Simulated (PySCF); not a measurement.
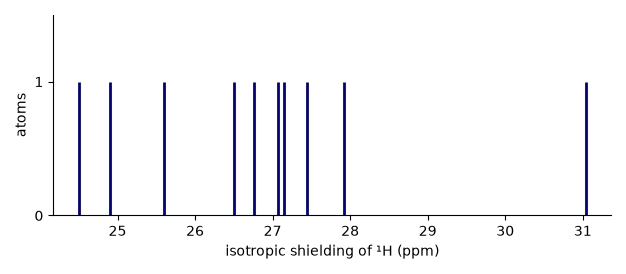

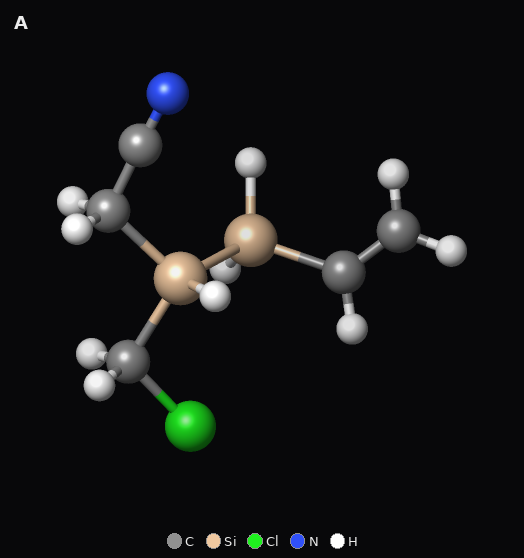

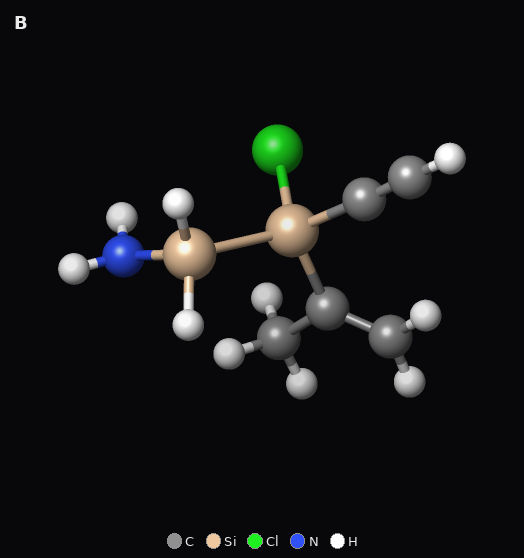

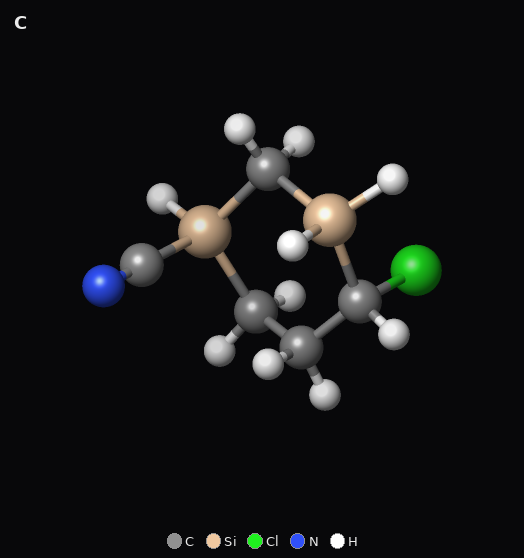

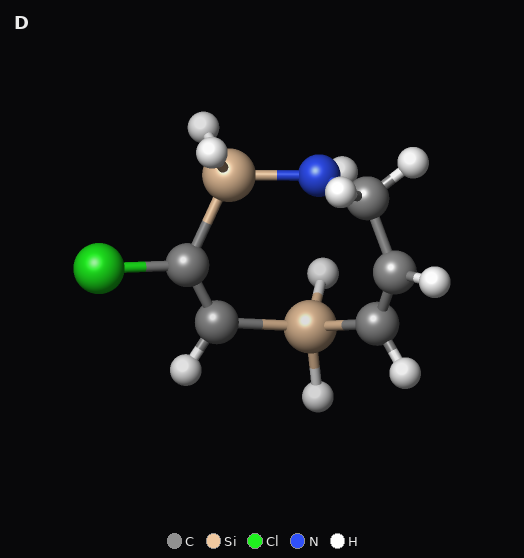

The sticks are computed shieldings of one of the molecules, for one fixed geometry (GFN2-xTB) with near-equal lines merged to their mean. Low shielding means a high chemical shift. Method: GIAO PBE0/pcSseg-1 NMR shielding, non-relativistic, gas phase (PySCF 2.14.0).

### Match the spectrum to a structure.

D, `Cl/C1=C/[SiH2]/C=C\CN[SiH2]1`. Its 10 H atoms give lines at 24.50, 24.90, 25.60, 26.50, 26.76, 27.07, 27.15, 27.44, 27.93, 31.04 ppm.

The geometry is semi-empirical. Around Si such bond lengths and angles can be off by a tenth of an ångström or more and by several degrees, and values that hang on the shape move with them.

Timing: 4 timed runs behind this (PBE0/pcSseg-1 NMR shielding; inputs of 19 atoms) took 90 s to 1.9 min of wall time each, on one thread of Arm Neoverse N1. The hosts were shared with other jobs.
